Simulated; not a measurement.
# Which axis? Three views of AlInAs₂

AlInAs₂ (space group P4̄m2, No. 115); a = 4.202 Å and c = 5.958 Å. This is the relaxed structure, by PBE.

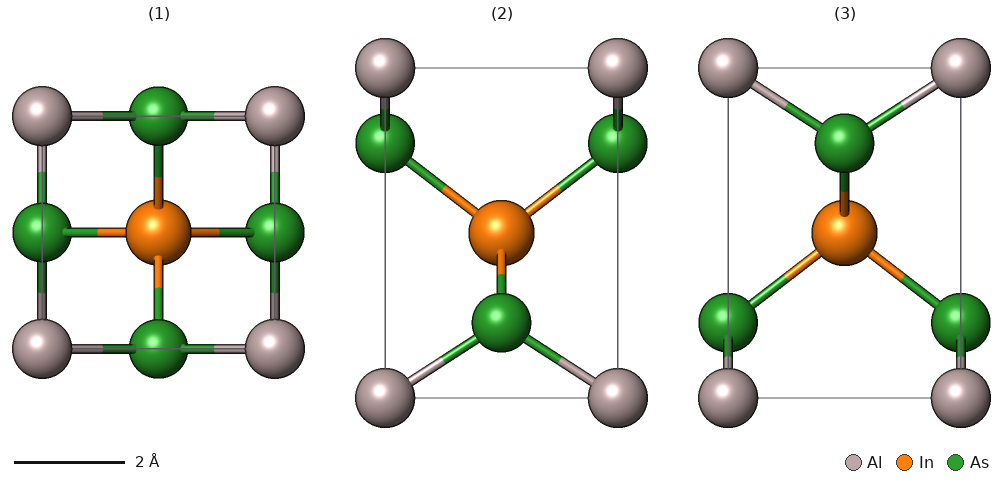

**Which panel looks down c?** Panel (1). Down c the outline of a tetragonal cell is a square, 4.20 Å on a side. The other two show rectangles of 4.20 by 5.96 Å.

Atoms that lie behind one another merge in such a view: the 13 balls drawn show at 8 places down a, 8 places down b and 9 places down c.

This arrangement was built for the calculation; it isn't taken from a measured crystal.

Run time: 16 s on 2 threads of Intel Xeon Platinum 8259CL at 2.50GHz (Skylake/Cascade Lake), shared host (cell relaxation, PBE, AlInAs2, 4 atoms, k-mesh 8×8×6, cutoff 420 eV).
